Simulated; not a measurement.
**KCaF3 (model cell, started as cubic perovskite with Ca in the octahedra): the cell at rest**

Aim: bring KCaF3 (model cell, started as cubic perovskite with Ca in the octahedra) to small forces and stress, as phonons need.

Calculated with an electronic-structure code; DFT LDA, scalar-relativistic, plane waves, PAW.

The structure was built from a prototype and need not be the compound's stable phase.

### Step 1. The structure

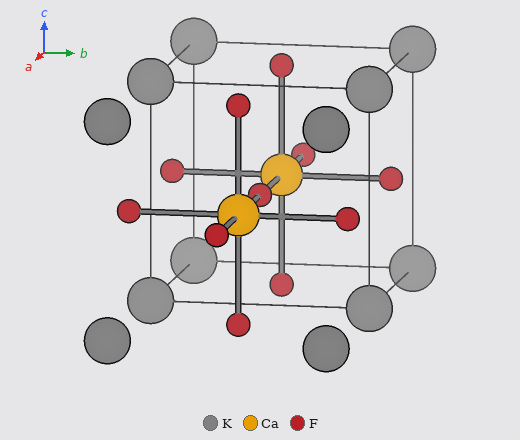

The starting structure, seen slightly off an axis (potassium grey, calcium orange, fluorine red). 2×1×1 cells are drawn. Some periodic images of atoms are drawn too.

### Step 2. A coarse first look

A quick single point on a coarse mesh tells whether the cell has a gap and how far it is from rest, which sets the k mesh and smearing that follow.

Contents of input.yaml:

```yaml
crystal:
  lattice:
    - [4.5668, 0.0, 0.0]
    - [0.0, 4.5668, 0.0]
    - [0.0, 0.0, 4.5668]
  atoms:
    - { symbol: K, position: [0.0, 0.0, 0.0] }
    - { symbol: Ca, position: [0.5, 0.5, 0.5] }
    - { symbol: F, position: [0.5, 0.5, 0.0] }
    - { symbol: F, position: [0.5, 0.0, 0.5] }
    - { symbol: F, position: [0.0, 0.5, 0.5] }
kpoints:
  mp_grid: { grid: [4, 4, 4] }
hamiltonian:
  xc: lda
scf:
  occupations: { method: gaussian, width: 0.1 }
output:
  forces: true
  stress: true
  eigenvalues: true
```

The run is started by

```
> dft run input.yaml --threads 4 --pin off --max-ram 14336MiB --backend cpu --events-out ev --progress --plain --runs-dir out
```

Numbers of over 12 decimals in the logs are rounded to 6 here.

Output:

```text
Engine: dft, aarch64-unknown-linux-gnu
Pseudopotentials: kind: paw
Pseudopotential: K, paw, valence charge 9, recommended cutoff 420 eV (normal), K.paw
Pseudopotential: Ca, paw, valence charge 10, recommended cutoff 420 eV (normal), Ca.paw
Pseudopotential: F, paw, valence charge 7, recommended cutoff 420 eV (normal), F.paw
Functional definition: SPW92
  exchange = slater_x
  correlation = pw_c
[...]
k-point 0: bands = [... 16 lower, 0.0053, 0.1603, 0.1603, 0.1603, 5.9331, 8.8635, 8.8635, 8.8635, ... 1 higher]
  k-point 1: bands = [... 16 lower, -0.0850, -0.0523, 0.1214, 0.1214, 6.6548, 9.0110, 9.1766, 9.1766, ... 1 higher]
  k-point 2: bands = [... 16 lower, -0.2211, -0.1084, 0.0978, 0.0978, 7.9914, 8.5064, 9.1887, 9.5536, ... 1 higher]
  k-point 9: bands = [... 16 lower, -0.8387, 0.3594, 0.3594, 0.3594, 9.6588, 9.6588, 9.6588, 9.8501, ... 1 higher]
[key lines of the parts left out:]
SCF converged after 6 iterations
Free energy (F): -5658.751018 eV
Fermi energy:    3.147376 eV
P = ⅓ Tr σ = -7.0728 GPa (-70.728 kbar)
```

Wall time 1 s (4 threads of Arm Neoverse V1, shared host); peak memory 0.32 GiB; 2.1 s of CPU time.

A gap read on the k-mesh alone can miss the band edges.

This step gave:

```yaml
pressure: -7.073 GPa
gap_on_the_k_mesh: 5.574 eV
volume_per_atom: 19.05 Å³
direct_gap_on_mesh: 5.773 eV
```

The coarse mesh shows a gap of 5.57 eV and a pressure of -7.1 GPa.

### Step 3. Relaxation, k-mesh 4×4×4

The cell and atoms are relaxed, since residual forces and stress would shift the frequencies.

input.yaml: that of step 2 with these lines changed.

```diff
@@ -16,3 +16,3 @@
 scf:
-  occupations: { method: gaussian, width: 0.1 }
+  occupations: { method: gaussian, width: 0.02 }
 output:
@@ -21 +21,6 @@
   eigenvalues: true
+relax:
+  adjacent_minimum: "off"
+  f_tol: 0.005
+  max_steps: 80
+  cell: { stress_tol: 0.05 }
```

Output:

```text
[...]
Crystal: 5 atoms, lattice volume = 95.244 Å³
Basis set: ecut = 420 eV, 1863 PW (Γ)
Bands: 25, of which v1, the nominal top of the filled ones, is band 20 counted from 1 (19 counted from 0)
Symmetry: 48 space group operations
[...]
k-points: 10 of 64
[...]
SCF iter   1: F=—  HF=-5658.800420 eV  |F-HF|=—  |Δ(HF+E_count)|=         —  Δρ=1.59e-2  dr2=1.81e-1  ethr=1.77e-3  ⟨swp⟩=9.2  Hψ=1406  notcnv=0
[...]
SCF iter   6: F=-5658.751018 eV  HF=-5658.751018 eV  |F-HF|=8.52e-9  |Δ(HF+E_count)|=   9.38e-7  Δρ=2.74e-6  dr2=1.19e-8  ethr=2.50e-10  ⟨swp⟩=8.3  Hψ=1028  notcnv=0
SCF 1 converged in 6 iterations: F = -5658.751018 eV  dr2 = 1.19e-8
[...]
relax step   1: F+E_penalty+E_count = -5658.75101808 eV  Δ(F+E_penalty+E_count) = +0.000e0 eV  max|allowed force component| = 3.405e-29 eV/Å  Δτ_max = 0.0000 Å  P = -7.073 GPa  Ω = 95.244 Å³  (6 SCF iters, dr2 threshold 1.00e-7 eV, accepted)
Crystal: 5 atoms, lattice volume = 83.346 Å³
Basis set: ecut = 420 eV, 1647 PW (Γ)
[...]
iter 1 solved again at ethr=3.72e-4 eV; its pass at ethr=3.10e-3 eV (dr2=1.49e-1 eV) is discarded
[...]
SCF iter   6: F=-5659.131162 eV  HF=-5659.131162 eV  |F-HF|=5.62e-9  |Δ(HF+E_count)|=   1.26e-6  Δρ=1.93e-5  dr2=3.11e-7  ethr=1.25e-9  ⟨swp⟩=4.7  Hψ=1201  notcnv=0
SCF 2 converged in 6 iterations: F = -5659.131162 eV  dr2 = 3.11e-7
relax step   2: F+E_penalty+E_count = -5659.13116181 eV  Δ(F+E_penalty+E_count) = -3.801e-1 eV  max|allowed force component| = 1.636e-29 eV/Å  Δτ_max = 0.0000 Å  P = -1.375 GPa  Ω = 83.346 Å³  energy of the carried Pulay correction = +4.262e-2 eV  (6 SCF iters, dr2 threshold 5.00e-7 eV, accepted)
Crystal: 5 atoms, lattice volume = 80.910 Å³
Basis set: ecut = 420 eV, 1575 PW (Γ)
[...]
SCF iter   6: F=-5659.148442 eV  HF=-5659.148442 eV  |F-HF|=3.64e-12  |Δ(HF+E_count)|=   4.72e-8  Δρ=4.60e-6  dr2=1.57e-8  ethr=1.25e-9  ⟨swp⟩=5.5  Hψ=993  notcnv=0
SCF 3 converged in 6 iterations: F = -5659.148442 eV  dr2 = 1.57e-8
relax step   3: F+E_penalty+E_count = -5659.14844191 eV  Δ(F+E_penalty+E_count) = -1.728e-2 eV  max|allowed force component| = 3.734e-29 eV/Å  Δτ_max = 0.0000 Å  P = +0.390 GPa  Ω = 80.910 Å³  energy of the carried Pulay correction = +5.206e-2 eV  (6 SCF iters, dr2 threshold 5.00e-7 eV, accepted)
[...]
relax step   4: F+E_penalty+E_count = -5659.14699327 eV  Δ(F+E_penalty+E_count) = +1.449e-3 eV  max|allowed force component| = 6.442e-30 eV/Å  Δτ_max = 0.0000 Å  P = -0.015 GPa  Ω = 81.436 Å³  energy of the carried Pulay correction = +4.999e-2 eV  (5 SCF iters, dr2 threshold 3.81e-7 eV, accepted)
[...]
relax step   5: F+E_penalty+E_count = -5659.12509330 eV  Δ(F+E_penalty+E_count) = +2.190e-2 eV  max|allowed force component| = 8.585e-30 eV/Å  Δτ_max = 0.0000 Å  P = -0.591 GPa  Ω = 81.436 Å³  stress off target by 5.91e-1 GPa  SCF on the basis re-selected at this cell (its energy is not comparable with the rows above)  (6 SCF iters)
[...]
relax step   6: F+E_penalty+E_count = -5659.12937177 eV  Δ(F+E_penalty+E_count) = -4.278e-3 eV  max|allowed force component| = 1.011e-29 eV/Å  Δτ_max = 0.0000 Å  P = +0.023 GPa  Ω = 80.684 Å³  energy of the carried Pulay correction = +2.935e-3 eV  (5 SCF iters, dr2 threshold 5.00e-7 eV, accepted)
[...]
SCF iter   6: F=-5659.127155 eV  HF=-5659.127155 eV  |F-HF|=0.00e0  |Δ(HF+E_count)|=  9.09e-12  Δρ=4.64e-8  dr2=1.12e-12  ethr=1.00e-12  ⟨swp⟩=3.9  Hψ=728  notcnv=0
SCF 7 converged in 6 iterations: F = -5659.127155 eV  dr2 = 1.12e-12
relax step   7: F+E_penalty+E_count = -5659.12715482 eV  Δ(F+E_penalty+E_count) = +2.217e-3 eV  max|allowed force component| = 1.943e-29 eV/Å  Δτ_max = 0.0000 Å  P = -0.023 GPa  Ω = 80.684 Å³  stress off target by 2.26e-2 GPa  SCF on the basis re-selected at this cell (its energy is not comparable with the rows above)  (6 SCF iters)
[...]
SCF converged after 6 iterations
Free energy (F): -5659.127155 eV
[...]
Internal energy: -5659.127155 eV  (E = F + TS)
E sigma→0 (E₀):  -5659.127155 eV
Fermi energy:    4.697034 eV
[...]
--- Stress (GPa, compression-positive) ---
       -0.022590       0.000000       0.000000
        0.000000      -0.022590       0.000000
        0.000000       0.000000      -0.022590
  P = ⅓ Tr σ = -0.0226 GPa (-0.226 kbar)
--- Band table (eV; the first three rows and the last of 10) ---
  k-point 0: bands = [... 16 lower, 1.0802, 1.4390, 1.4390, 1.4390, 7.8516, 10.5945, 10.5945, 10.5945, ... 1 higher]
  k-point 1: bands = [... 16 lower, 0.9671, 0.9959, 1.3979, 1.3979, 8.6713, 10.8020, 11.0015, 11.0500, ... 1 higher]
  k-point 2: bands = [... 16 lower, 0.7947, 0.9149, 1.3691, 1.3691, 10.0104, 10.7935, 11.0720, 11.5961, ... 1 higher]
  k-point 9: bands = [... 16 lower, 0.0503, 1.5424, 1.5424, 1.5424, 11.4366, 11.4366, 11.4366, 12.1410, ... 1 higher]
--- Relaxed structure (5 steps of the walk, 5 accepted, 2 SCFs on fresh bases) ---
  F+E_penalty+E_count = -5659.12715482 eV   max|allowed force component| = 1.943e-29 eV/Å   (the final SCF, on the basis selected at the relaxed cell)
  cell:  # Å, volume = 80.6844 Å³
    - [4.321123, 0, 0]
    - [0, 4.321123, 0]
    - [0, 0, 4.321123]
  atoms:
    - { symbol: K, position: [0, 0, 0] }
    - { symbol: Ca, position: [0.5, 0.5, 0.5] }
    - { symbol: F, position: [0.5, 0.5, 0] }
    - { symbol: F, position: [0.5, 0, 0.5] }
    - { symbol: F, position: [0, 0.5, 0.5] }
```

Run time: 3.3 s. Hardware: 4 threads; peak memory 0.36 GiB; 11 s of CPU time.

Step by step:

```csv
step,energy less that of the first step (eV),largest force component (eV/Å),pressure (GPa),volume (Å³)
1,0.0000,0.0000,-7.07,95.24
2,-0.3801,0.0000,-1.38,83.35
3,-0.3974,0.0000,0.39,80.91
4,-0.3960,0.0000,-0.01,81.44
5*,-0.3741,0.0000,-0.59,81.44
6,-0.3784,0.0000,0.02,80.68
7*,-0.3761,0.0000,-0.02,80.68
```

Relaxation steps marked * repeat the geometry before them on a plane-wave basis chosen anew for their cell, so energy and pressure can jump there.

Forces are held to the 48 operations that the run works with; a distortion that breaks them can't arise in this run.

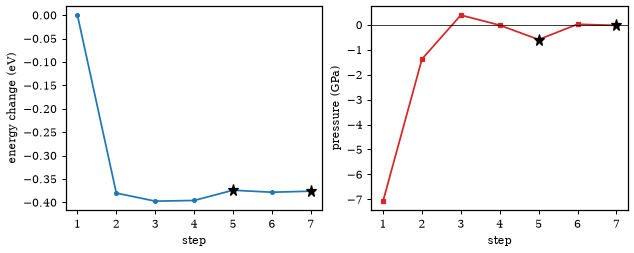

Energy and pressure along the relaxation. Stars mark steps on a basis chosen anew.

```csv
"conventional cell, symmetrised",before,after,change
a (Å),4.567,4.321,-5.4 %
b (Å),4.567,4.321,-5.4 %
c (Å),4.567,4.321,-5.4 %
volume (Å³/atom),19.05,16.14,-15.3 %
```

This step gave:

```
pressure           : -0.02259 GPa
gap on the k-mesh  : 6.309 eV
volume per atom    : 16.14 Å³
direct gap on mesh : 6.413 eV
```

In this step the volume went from 19.05 to 16.14 Å³/atom.

### Step 4. Bringing the structure to rest, k-mesh 6×6×6

The relaxation is repeated from its end, on the mesh and smearing that suit the cell and gap now reached.

input.yaml, the sections that differ from step 3:

```yaml
crystal:
  lattice:
    - [4.3211225532, 0.0, 0.0]
    - [0.0, 4.3211225532, 0.0]
    - [0.0, 0.0, 4.3211225532]
  atoms:
    - { symbol: K, position: [0.0, 0.0, 0.0] }
    - { symbol: Ca, position: [0.5, 0.5, 0.5] }
    - { symbol: F, position: [0.5, 0.5, 0.0] }
    - { symbol: F, position: [0.5, 0.0, 0.5] }
    - { symbol: F, position: [0.0, 0.5, 0.5] }
kpoints:
  mp_grid: { grid: [6, 6, 6] }
output:
  forces: true
  stress: true
  eigenvalues: true
  write_density: true
  write_potential: true
  elf: true
  volumetric_format: npy
# hamiltonian, scf, relax: as in step 3
```

Output:

```text
[...]
Crystal: 5 atoms, lattice volume = 80.684 Å³
Basis set: ecut = 420 eV, 1575 PW (Γ)
Bands: 25, of which v1, the nominal top of the filled ones, is band 20 counted from 1 (19 counted from 0)
[... 1 set-up line as in the run before ...]
[...]
k-points: 20 of 216
[...]
cell:  # Å, volume = 80.6844 Å³
    - [4.3211225532, 0.0, 0.0]
    - [0.0, 4.3211225532, 0.0]
    - [0.0, 0.0, 4.3211225532]
  atoms:
    - { symbol: K, position: [0.0, 0.0, 0.0] }
    - { symbol: Ca, position: [0.500000, 0.500000, 0.500000] }
    - { symbol: F, position: [0.500000, 0.500000, 0.0] }
    - { symbol: F, position: [0.500000, 0.0, 0.500000] }
    - { symbol: F, position: [0.0, 0.500000, 0.500000] }
[key lines of the parts left out:]
SCF converged after 4 iterations
Free energy (F): -5659.127109 eV
Fermi energy:    4.696934 eV
P = ⅓ Tr σ = -0.0247 GPa (-0.247 kbar)
```

Run time: 2.1 s. Hardware: 4 threads; peak memory 0.36 GiB; 5.8 s of CPU time.

Little changed from the start: no atom moved by 0.005 Å and no cell edge by 0.1 %.

This step gave:

```
pressure : -0.02474 GPa
```

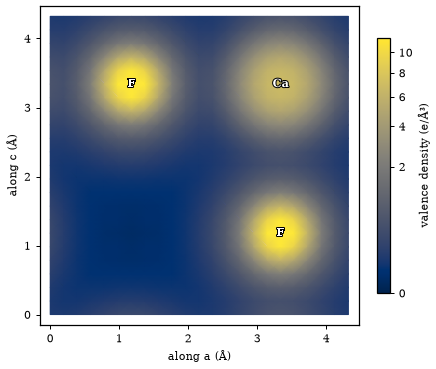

Valence density in the ac plane at fractional y = 0.500, with atoms of Ca and F within 0.2 Å of it. It is the smooth field of the valence electrons, not physical close to the nuclei. The map starts off the cell's origin, so that atoms lie inside it. The colour scale is stretched toward low values.

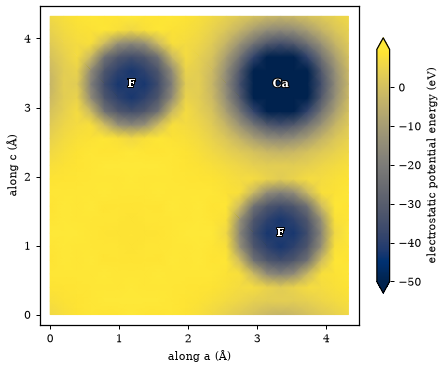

Electrostatic potential energy in the ac plane at fractional y = 0.500, with atoms of Ca and F within 0.2 Å of it. With pseudopotentials it is smooth inside the atoms' cores, unlike the true potential. The map starts off the cell's origin, so that atoms lie inside it.

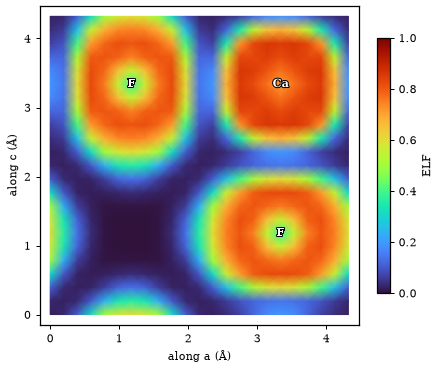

ELF in the ac plane at fractional y = 0.500, with atoms of Ca and F within 0.2 Å of it. It is the smooth field of the valence electrons, not physical close to the nuclei. The map starts off the cell's origin, so that atoms lie inside it.

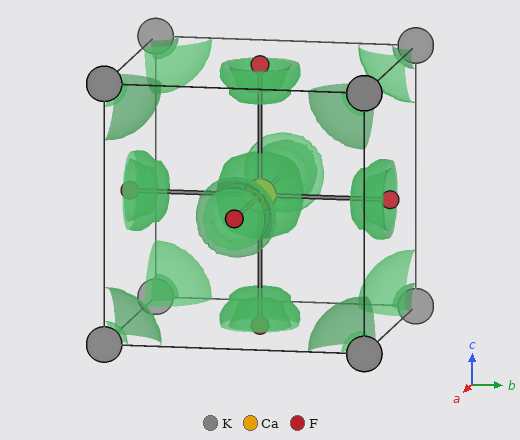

Surface of ELF = 0.8.

In this step the volume went from 16.14 to 16.14 Å³/atom.

### Step 5. Tight relaxation

Phonons need a cell at rest on their own settings, so the relaxation is repeated with tight tolerances on forces and stress on the k mesh and occupations of the first response run.

input.yaml, the sections that differ from step 4:

```yaml
kpoints:
  mp_grid: { grid: [8, 8, 8] }
scf:
  occupations: { method: fixed }
output:
  forces: true
  stress: true
  eigenvalues: true
relax:
  adjacent_minimum: "off"
  f_tol: 0.001
  max_steps: 60
  cell: { stress_tol: 0.01 }
# crystal, hamiltonian: as in step 4
```

Output:

```text
[...]
Crystal: 5 atoms, lattice volume = 80.684 Å³
Basis set: ecut = 420 eV, 1575 PW (Γ)
Bands: 25, of which v1, the nominal top of the filled ones, is band 20 counted from 1 (19 counted from 0)
[... 1 set-up line as in the run before ...]
[...]
k-points: 35 of 512
[...]
--- Relaxed structure (2 steps of the walk, 2 accepted, 1 SCFs on fresh bases) ---
[...]
cell:  # Å, volume = 80.6614 Å³
    - [4.320711, 0.0, 0]
    - [0.0, 4.320711, 0]
    - [0, 0, 4.320711]
  atoms:
    - { symbol: K, position: [0, 0, 0] }
    - { symbol: Ca, position: [0.5, 0.5, 0.5] }
    - { symbol: F, position: [0.5, 0.5, 0] }
    - { symbol: F, position: [0.5, 0, 0.5] }
    - { symbol: F, position: [0, 0.5, 0.5] }
[key lines of the parts left out:]
SCF converged after 5 iterations
Free energy (F): -5659.127314 eV
Fermi energy:    1.544480 eV
P = ⅓ Tr σ = -0.0062 GPa (-0.062 kbar)
```

It took 3 s on 4 threads; peak memory 0.39 GiB.

Little changed from the start: no atom moved by 0.005 Å and no cell edge by 0.1 %.

Numbers from this step:

```
pressure           : -0.006237 GPa
gap on the k-mesh  : 6.311 eV
volume per atom    : 16.13 Å³
direct gap on mesh : 6.414 eV
```

The forces vanish by symmetry and the pressure is -0.006 GPa, within the tolerances set. The cell now holds 16.13 Å³/atom.

### Step 6. Summary of results

```
space group after relaxation (within 0.01 Å) : Pm-3m
lattice constant a                           : 4.321 Å
lattice constant b                           : 4.321 Å
lattice constant c                           : 4.321 Å
volume per atom                              : 16.1 Å³
gap on the k-mesh                            : 6.31 eV
```

In words: The forces vanish by symmetry and the pressure is -0.006 GPa, within the tolerances set. The cell now holds 16.13 Å³/atom. The relaxation keeps the symmetry of its start, so it says nothing on stability against lower symmetry. The starting cell was built on a prototype and not taken from a measurement, so the phase need not exist.

[Logs are printed without paths, hosts, clocks, repeated set-up lines and the standing remarks that a program may print on its own settings, such as how far it seeks lower states.]

[Hosts, paths, dates, database ids (printed as entryN), source tags and the programs' standing remarks are cut or masked in the printed files.]
